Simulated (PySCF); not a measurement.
## Spin–spin coupling calculation, with input and output: C5HF2O2S (charge −1)

The run: spin–spin coupling calculation of C5HF2O2S, charge −1, SMILES O=C([O-])c1scc(F)c1F. Method and program: mPW1PW91/def2-SVPD indirect spin-spin coupling, non-relativistic, IEF-PCM chloroform (PySCF 2.14.0).

The geometry comes from this level: GFN2-xTB. It belongs to a series of runs on one base structure; here: solvent chloroform; mPW1PW91/def2-SVPD; conv 1e-07.

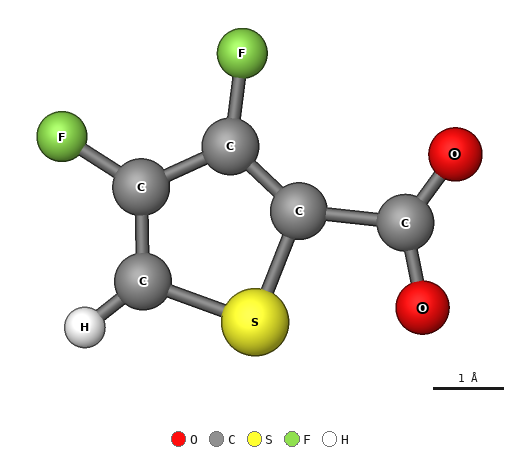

**Figure 1.** The input geometry (ball-and-stick view, seen on its broad side). Bond lengths as drawn: C–C 1.36 to 1.55 Å, C–F 1.35 to 1.36 Å, C–H 1.07 Å, C–O 1.22 to 1.25 Å and C–S 1.72 to 1.73 Å.

Results in brief:

| quantity | value |
| --- | --- |
| outcome | converged |
| total energy | −938.965306 hartree |
| HOMO | −6.19 eV |
| LUMO | −0.18 eV |
| hardware | 1 CPU thread, shared host |
| wall time | 67 s |
| peak memory | 1 GiB |

Settings chosen away from the usual ones: solvent chloroform; mPW1PW91/def2-SVPD; conv 1e-07.

Input file:
```
{"job": {"kind": "j", "xc": "mPW1PW91", "basis": "def2-SVPD", "solvent": "chloroform", "scf": {"conv": 1e-07}}, "charge": -1, "multiplicity": 1}
O      2.325316    -1.571162    -0.527149
C      2.229965    -0.407233    -0.094741
O      3.072134     0.414073     0.234793
C      0.720084    -0.057019    -0.003948
S     -0.107872    -1.459800    -0.549446
C     -1.647538    -0.710271    -0.311640
C     -1.505094     0.552113     0.163895
F     -2.553911     1.373066     0.441925
C     -0.149381     0.932556     0.341752
F      0.187754     2.153790     0.805036
H     -2.566034    -1.217443    -0.526439
```

The first line tells a small driver script what to run in PySCF; the rest is the geometry in Å.

Launch command:
```bash
OMP_NUM_THREADS=1 python <driver script> task.json out
```

Output:
```
final grid: 118784 points
cycle   1  E = -938.7154337385  dE =  1.953e+00  |g| = 1.137e+00  |ddm| = 6.320e+00
cycle   2  E = -938.2206425428  dE =  4.948e-01  |g| = 1.950e+00  |ddm| = 6.566e+00
cycle   3  E = -938.9609198881  dE = -7.403e-01  |g| = 1.339e-01  |ddm| = 5.602e+00
cycle   4  E = -938.9634085532  dE = -2.489e-03  |g| = 9.096e-02  |ddm| = 5.489e-01
cycle   5  E = -938.9651019497  dE = -1.693e-03  |g| = 3.200e-02  |ddm| = 2.254e-01
cycle   6  E = -938.9652892368  dE = -1.873e-04  |g| = 8.811e-03  |ddm| = 5.806e-02
cycle   7  E = -938.9653048804  dE = -1.564e-05  |g| = 2.027e-03  |ddm| = 1.604e-02
cycle   8  E = -938.9653057603  dE = -8.799e-07  |g| = 7.814e-04  |ddm| = 5.384e-03
cycle   9  E = -938.9653058957  dE = -1.354e-07  |g| = 3.313e-04  |ddm| = 2.472e-03
cycle  10  E = -938.9653059269  dE = -3.126e-08  |g| = 8.185e-05  |ddm| = 9.121e-04
converged SCF energy = -938.9653059269

Indirect spin-spin couplings (Hz)
  i      j    bonds     total        FC       PSO       DSO        SD
  0 O    7 F    5     -9.470    -8.881    -0.297     0.139    -0.431
  0 O    9 F    4     -1.231    -0.183    -0.461     0.144    -0.730
  0 O   10 H    5      0.618     0.478    -0.038     0.178         -
  1 C    7 F    4      1.972     1.782     0.071    -0.183     0.302
  1 C    9 F    3     -3.607    -3.394    -0.036     0.080    -0.256
  1 C   10 H    4      1.870     2.006     0.189    -0.325         -
  2 O    7 F    5      0.503    -0.015     0.105     0.107     0.307
  2 O    9 F    4     -3.811    -1.440    -1.398    -0.049    -0.924
  2 O   10 H    5     -0.223    -0.110    -0.293     0.180         -
  3 C    7 F    3    -11.532    -7.627    -1.327    -0.257    -2.321
  3 C    9 F    2     72.175    80.916   -14.891     0.037     6.113
  3 C   10 H    3      1.839     2.167     0.128    -0.456         -
  4 S    7 F    3    -17.730    -8.462   -10.317    -0.087     1.135
  4 S    9 F    3    -16.093    -6.886   -10.095    -0.088     0.975
  4 S   10 H    2      4.358     5.364    -0.941    -0.064         -
  5 C    7 F    2     47.891    57.189   -14.784    -0.084     5.570
  5 C    9 F    3      2.485     6.367    -0.854    -0.317    -2.711
  5 C   10 H    1    229.344   228.400    -0.173     1.117         -
  6 C    7 F    1   -414.059  -428.554     7.452     1.108     5.935
  6 C    9 F    2     62.991    71.737   -11.352     0.071     2.535
  6 C   10 H    2     -6.572    -5.413    -0.947    -0.213         -
  7 F    8 C    2     51.568    60.356   -11.276     0.054     2.434
  7 F    9 F    3    -21.719   -20.915    -4.776     0.048     3.925
  7 F   10 H    3      1.774     4.648    -2.042    -0.257    -0.575
  8 C    9 F    1   -393.342  -403.175     4.510     1.160     4.163
  8 C   10 H    3     11.460    11.551     0.313    -0.405         -
  9 F   10 H    4      4.213     5.712     0.066    -1.533    -0.032
```

Hardware used: one thread of Arm Neoverse N1. The machine was shared with other jobs.
